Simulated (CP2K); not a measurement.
# C4H7O (SMILES C=CCC[O]) at MNDO

What is the vertical ionisation energy of C4H7O at MNDO? 

Program for the calculation: CP2K 2026.2.

4 further runs of the same task are left out: 2 that didn't finish, 2 set aside as unsound or not needed.

### Step 1. The molecule

C4H7O has 12 atoms, charge 0, and is taken as a doublet. SMILES: `C=CCC[O]`. The coordinates come from a GFN2-xTB relaxation. This is one conformer, not always the lowest.

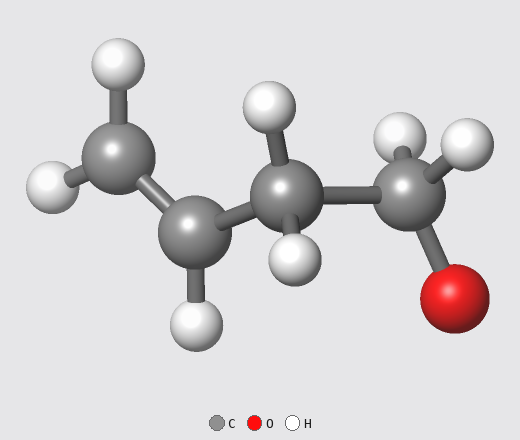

The structure, seen from a chosen angle (carbon grey, oxygen red, hydrogen white).

### Step 2. Energy and forces at MNDO

Input file molecule.pdb:

```
HETATM    1 C    MOL A   1      -0.891   1.470   0.845  1.00  0.00           C
HETATM    2 C    MOL A   1      -0.648   0.171   0.734  1.00  0.00           C
HETATM    3 C    MOL A   1       0.658  -0.389   0.309  1.00  0.00           C
HETATM    4 C    MOL A   1       0.477  -0.855  -1.193  1.00  0.00           C
HETATM    5 O    MOL A   1      -0.172  -1.974  -1.343  1.00  0.00           O
HETATM    6 H    MOL A   1      -1.850   1.844   1.160  1.00  0.00           H
HETATM    7 H    MOL A   1      -0.131   2.208   0.646  1.00  0.00           H
HETATM    8 H    MOL A   1      -1.430  -0.556   0.901  1.00  0.00           H
HETATM    9 H    MOL A   1       0.926  -1.265   0.897  1.00  0.00           H
HETATM   10 H    MOL A   1       1.447   0.361   0.358  1.00  0.00           H
HETATM   11 H    MOL A   1       0.080  -0.010  -1.798  1.00  0.00           H
HETATM   12 H    MOL A   1       1.534  -1.004  -1.514  1.00  0.00           H
END
```

Input file gas.inp:

```
&GLOBAL
    PROJECT gas
    RUN_TYPE ENERGY_FORCE
    PRINT_LEVEL MEDIUM
&END

&FORCE_EVAL
    METHOD QS
    &DFT
        MULTIPLICITY 2
        UKS T
        # Quickstep
        &QS
            METHOD MNDO
            EPS_DEFAULT 1.0E-10
            &SE
                &COULOMB
                    CUTOFF [angstrom] 50
                    RC_RANGE [angstrom] 0
                &END
                &EXCHANGE
                    CUTOFF [angstrom] 50
                    RC_RANGE [angstrom] 0
                &END
            &END
        &END
        # no periodic images
        &POISSON
            PERIODIC NONE
            POISSON_SOLVER ANALYTIC
        &END
        &SCF
            SCF_GUESS ATOMIC
            EPS_SCF 1.0E-06
            MAX_SCF 100
            ADDED_MOS 2
            &DIAGONALIZATION
                ALGORITHM STANDARD
            &END
            &MIXING
                METHOD DIRECT_P_MIXING
                ALPHA 0.4
            &END
        &END
        &PRINT
            &MOMENTS
                PERIODIC F
                REFERENCE COM
                MAX_MOMENT 1
            &END
            &MO ON
                ENERGIES T
                OCCUPATION_NUMBERS T
                NDIGITS 6
                &EACH
                    QS_SCF 0
                &END
                ADD_LAST NUMERIC
            &END
            &HIRSHFELD OFF
            &END
        &END
    &END
    # atoms, cell and kinds
    &SUBSYS
        &CELL
            ABC 13.4 14.2 13
            PERIODIC NONE
        &END
        &TOPOLOGY
            COORD_FILE_NAME molecule.pdb
            COORD_FILE_FORMAT PDB
            CONN_FILE_FORMAT OFF
            &CENTER_COORDINATES
            &END
        &END
    &END
    &PRINT
        &FORCES ON
        &END
    &END
&END
```

Run with:

```console
$ OMP_NUM_THREADS=1 cp2k.psmp gas.inp > gas.out
```

Standard output:

```text
CP2K| version string:                                       CP2K version 2026.2
[...]
 GLOBAL| Method name                                                        CP2K
[...]
 GLOBAL| Run type                                                   ENERGY_FORCE
[...]
                             - Atoms:                                         12
[...]
                             - Spherical basis functions:                     27
[...]
 Number of electrons:                                                         15
[...]
     1 P_Mix/Diag. 0.40E+00    0.0     0.45288053       -25.3864090440 -2.54E+01
[...]
    63 DIIS/Diag.  0.73E-06    0.0     0.00000094       -34.1999479590 -6.08E-12
  *** SCF run converged in    63 steps ***
  Core-core repulsion energy [eV]:                           2162.50142643396248
  Core Hamiltonian energy [eV]:                             -1446.25934900256289
  Two-electron integral energy [eV]:                        -3293.73997843865800
  Electronic energy [eV]:                                   -3093.12933822189143
  Total energy [eV]:                                         -930.62791178792918
  Atomic reference energy [eV]:                               931.25504388562558
  Heat of formation [kcal/mol]:                                14.46201088166980
[...]
 SE_DIPOLE| Moment [Debye]         -0.99010598      -1.33314593      -0.31218054
 SE_DIPOLE| Derivative [a.u.]       0.00000000       0.00000000       0.00000000
 ENERGY| Total FORCE_EVAL ( QS ) energy [hartree]            -34.199947959049993
 FORCES| Atomic forces [hartree/bohr]
 FORCES|   Atom     x               y               z               |f|
 FORCES|      1 -3.70052307E-03  1.08381222E-02  5.12740979E-03   1.25478722E-02
 FORCES|      2 -9.84931560E-04 -5.81606055E-03  6.00018112E-03   8.41420370E-03
 FORCES|      3 -1.95967498E-02 -9.47483643E-03 -2.52311333E-02   3.33228933E-02
 FORCES|      4  3.92639601E-02  4.91364626E-02  2.15948862E-02   6.65010499E-02
 FORCES|      5 -3.37935717E-02 -5.56164455E-02 -1.06186762E-02   6.59389929E-02
 FORCES|      6 -8.34671673E-03  7.12389172E-03  1.54926494E-03   1.10823163E-02
 FORCES|      7  3.00367845E-03  1.17174479E-02 -2.12051314E-04   1.20981666E-02
 FORCES|      8 -8.49871238E-03 -7.37784602E-03  5.61878474E-03   1.25790089E-02
 FORCES|      9  8.16676203E-03 -9.80693344E-03  1.42085569E-02   1.90985610E-02
 FORCES|     10  1.47231545E-02  6.64082442E-03  1.50580473E-03   1.62215682E-02
 FORCES|     11 -3.86073191E-03  6.07005639E-03 -7.28794198E-03   1.02403581E-02
 FORCES|     12  1.36243820E-02 -3.43468330E-03 -1.22550856E-02   1.86442473E-02
 FORCES| Sum     7.07767178E-16 -1.38777878E-17 -4.57966998E-16
[...]
```

It took 0.45 s on 1 thread of Arm Neoverse V1, shared host.

### Step 3. The singlet cation at the same level

molecule.pdb is that of step 2.

Input file calc.inp:

```
&GLOBAL
 PROJECT_NAME calc
 RUN_TYPE ENERGY_FORCE
 PRINT_LEVEL MEDIUM
&END
&FORCE_EVAL
 METHOD QUICKSTEP
 &DFT
  CHARGE 1
  ! Quickstep
  &QS
   METHOD MNDO
   EPS_DEFAULT 1.0E-10
   &SE
    &COULOMB
     CUTOFF [angstrom] 50
     RC_RANGE [angstrom] 0
    &END
    &EXCHANGE
     CUTOFF [angstrom] 50
     RC_RANGE [angstrom] 0
    &END
   &END
  &END
  ! cluster boundary conditions
  &POISSON
   PERIODIC NONE
   POISSON_SOLVER ANALYTIC
  &END
  &SCF
   SCF_GUESS ATOMIC
   EPS_SCF 1.0E-06
   MAX_SCF 100
   ADDED_MOS 4
   &DIAGONALIZATION
    ALGORITHM STANDARD
   &END
   &MIXING
    METHOD DIRECT_P_MIXING
    ALPHA 0.4
   &END
  &END
  ! extra output
  &PRINT
   &MOMENTS
    PERIODIC F
    REFERENCE COM
    MAX_MOMENT 1
   &END
   &MO ON
    ENERGIES T
    OCCUPATION_NUMBERS T
    NDIGITS 6
    &EACH
     QS_SCF 0
    &END
    ADD_LAST NUMERIC
   &END
   &HIRSHFELD OFF
   &END
  &END
 &END
 ! structure
 &SUBSYS
  ! box in angstrom
  &CELL
   ABC 13.4 14.2 13
   PERIODIC NONE
  &END
  &TOPOLOGY
   COORD_FILE_NAME molecule.pdb
   COORD_FILE_FORMAT PDB
   CONN_FILE_FORMAT OFF
   &CENTER_COORDINATES
   &END
  &END
 &END
 ! extra output
 &PRINT
  &FORCES ON
  &END
 &END
&END
```

Run with:

```console
$ OMP_NUM_THREADS=1 cp2k.psmp calc.inp > calc.out
```

Standard output:

```text
CP2K| version string:                                       CP2K version 2026.2
[...]
 GLOBAL| Method name                                                        CP2K
[...]
 GLOBAL| Run type                                                   ENERGY_FORCE
[...]
                             - Atoms:                                         12
[...]
                             - Spherical basis functions:                     27
[...]
 Number of electrons:                                                         28
[...]
     1 P_Mix/Diag. 0.40E+00    0.0     0.73536200       -24.9542846847 -2.50E+01
[...]
    28 DIIS/Diag.  0.30E-07    0.0     0.00000077       -33.8014700731  6.39E-14
  *** SCF run converged in    28 steps ***
  Core-core repulsion energy [eV]:                           2162.50142643396248
  Core Hamiltonian energy [eV]:                             -1411.75028488261478
  Two-electron integral energy [eV]:                        -3341.07183725165123
  Electronic energy [eV]:                                   -3082.28620350844039
  Total energy [eV]:                                         -919.78477707447792
  Atomic reference energy [eV]:                               931.25504388562558
  Heat of formation [kcal/mol]:                               264.51065740024706
[...]
 SE_DIPOLE| Moment [Debye]         -1.69952412      -1.90111180      -0.04148898
 SE_DIPOLE| Derivative [a.u.]       0.00000000       0.00000000       0.00000000
 ENERGY| Total FORCE_EVAL ( QS ) energy [hartree]            -33.801470073079990
 FORCES| Atomic forces [hartree/bohr]
 FORCES|   Atom     x               y               z               |f|
 FORCES|      1 -7.95274831E-03  4.32915514E-02  5.36846455E-03   4.43421362E-02
 FORCES|      2  2.15388894E-02 -5.19319750E-02 -1.70915489E-02   5.87620185E-02
 FORCES|      3 -2.04067847E-02  2.14721529E-02  5.82478057E-02   6.53475101E-02
 FORCES|      4 -3.52626908E-02 -4.68804284E-02 -6.73544412E-02   8.93188260E-02
 FORCES|      5  1.13579410E-02  2.55671041E-02  6.97331613E-03   2.88323910E-02
 FORCES|      6 -1.04953575E-02  7.36942123E-03  5.68013584E-03   1.40258633E-02
 FORCES|      7  4.65055240E-03  1.37544676E-02 -2.32101358E-03   1.47037451E-02
 FORCES|      8 -9.66137359E-03 -8.69854534E-03  6.52140314E-03   1.45442610E-02
 FORCES|      9  8.63997665E-03 -1.69199952E-02  7.44160987E-03   2.04037495E-02
 FORCES|     10  1.71579994E-02  7.22714811E-03 -5.25829377E-03   1.93462727E-02
 FORCES|     11 -8.67180969E-03  8.93048528E-03 -2.30290108E-03   1.26592734E-02
 FORCES|     12  2.91054057E-02 -3.18138663E-03  4.09546329E-03   2.95638069E-02
 FORCES| Sum    -2.70616862E-16 -1.42247325E-15 -1.17267307E-15
[...]
```

Wall time 0.29 s (1 thread of Arm Neoverse V1, shared host).

### Step 4. Outcome

At MNDO:

| quantity | value |
| --- | --- |
| doublet C4H7O: total energy | -34.19995 Eh |
| doublet C4H7O: dipole moment | 1.69 D |
| doublet C4H7O: HOMO energy (highest over α and β) | -10.09 eV |
| doublet C4H7O: LUMO energy (lowest over α and β) | -0.77 eV |
| doublet C4H7O: heat of formation at this unrelaxed shape | 14.5 kcal/mol |
| doublet C4H7O: largest force on an atom | 3.420 eV/Å |
| singlet cation: total energy | -33.80147 Eh |
| singlet cation: HOMO energy | -15.76 eV |
| singlet cation: LUMO energy | -9.57 eV |
| singlet cation: HOMO–LUMO gap | 6.19 eV |
| singlet cation: heat of formation at this unrelaxed shape | 264.5 kcal/mol |
| singlet cation: largest force on an atom | 4.593 eV/Å |
| vertical ionisation energy (to the singlet cation) | 10.843 eV |

In words: Removing an electron at fixed nuclei costs 10.84 eV (250 kcal/mol). The largest force (doublet C4H7O) is 3.42 eV/Å: the shape isn't a stationary point for this species at this level. Only the singlet of the ionised species was computed; a triplet could lie lower.
